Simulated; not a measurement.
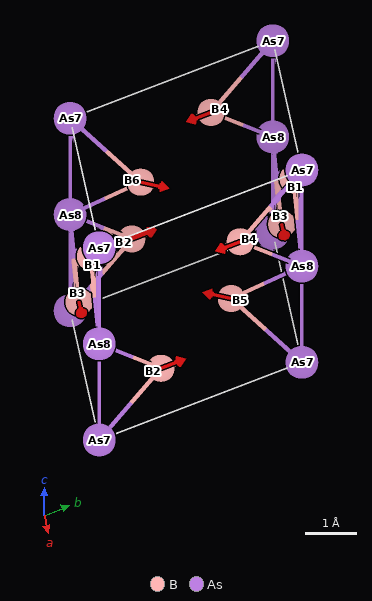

A relaxation of a crystal of B$_{3}$As (a generated structure, set up in P6_3/mcm) (coarse preliminary run). The starting structure is drawn; red arrows show the displacements (the part carried along by the change of the cell is left out), at their true length.

The picture is a ball-and-stick view of the cell of the calculation, seen from a free direction.

Computed with an electronic-structure code, DFT PBE, scalar-relativistic, plane waves, PAW. Settings: plane-wave cutoff 420 eV; k-point mesh 6 × 6 × 4; occupations gaussian; smearing width 0.1 eV; no spin polarisation; cell and atoms relaxed; force threshold 0.04 eV/Å; at most 70 steps.

> Which element moves most?

Boron: up to 0.67 Å, against 0.00 Å for arsenic.

> What did the optimiser do to the structure, and how much energy did it gain?

Over 20 accepted moves (23 points after the start) the energy falls by 3051 meV per atom. Largest force component: 7.9 eV/Å at the start, 0.00034 eV/Å at the end. The pressure goes from 59.76 to 0.04 GPa. The SCF was repeated 3 times at an unchanged geometry on a basis and grid sized afresh for the cell, which shifted the energy by 195 meV per atom at most. The largest moves relative to the cell, 0.67 Å, are those of B1, B2, B3, B4, B5 and B6. B1 goes along −a. As stays in place. The drawn cell changes as follows: a = b 4.955 → 3.434 Å (−30.7 %), c 4.403 → 7.935 Å (+80.2 %); the volume changes by −13.4 %. Near-neighbour distances that change, for instance: As7–As8 2.201 → 3.967 Å, B1–B4 2.991 → 1.717 Å, B1–As7 3.617 → 2.624 Å, B1–As7 (another image) 1.868 → 2.623 Å. Near contacts open, among them: As7–As8 (2.20 → 3.97 Å). The space group (tolerance 0.01 Å) goes from P6_3/mcm (No. 193) to P6/mmm (No. 191). Cost: 3.8 min on 1 thread of Intel(R) Xeon(R) Processor @ 2.50GHz (Skylake/Cascade Lake), with other jobs on the host, peak memory 0.41 GiB.
